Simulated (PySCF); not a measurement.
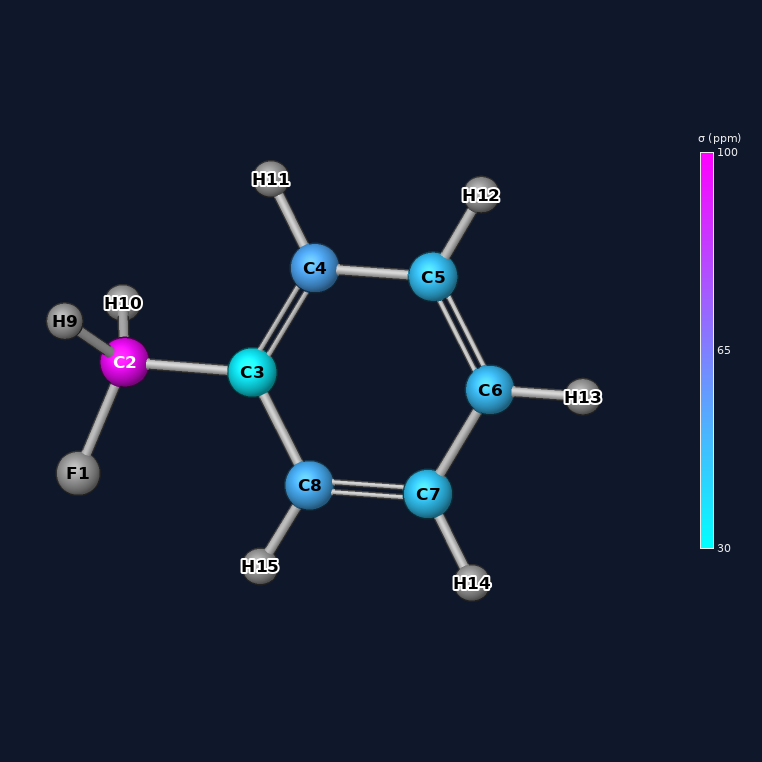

Atoms are coloured by their isotropic NMR shieldings (C only, the others grey). The geometry was computed by an optimisation with PBE0-D3(BJ)/def2-SVP. No frequency run is at hand to confirm it as a minimum. Method: GIAO CAM-B3LYP/pcSseg-1 NMR shielding, non-relativistic, gas phase (PySCF 2.14.0).

Give the isotropic NMR shieldings of the C atoms atom by atom.

| atom | σ (ppm) |
| --- | --- |
| C2 | 97.3 |
| C3 | 34.1 |
| C4 | 52.2 |
| C5 | 45.1 |
| C6 | 46.5 |
| C7 | 44.1 |
| C8 | 50.5 |

The CAM-B3LYP/pcSseg-1 NMR shielding run behind this (15 atoms in its input) took 24 s (wall time) on one thread (processor not recorded).
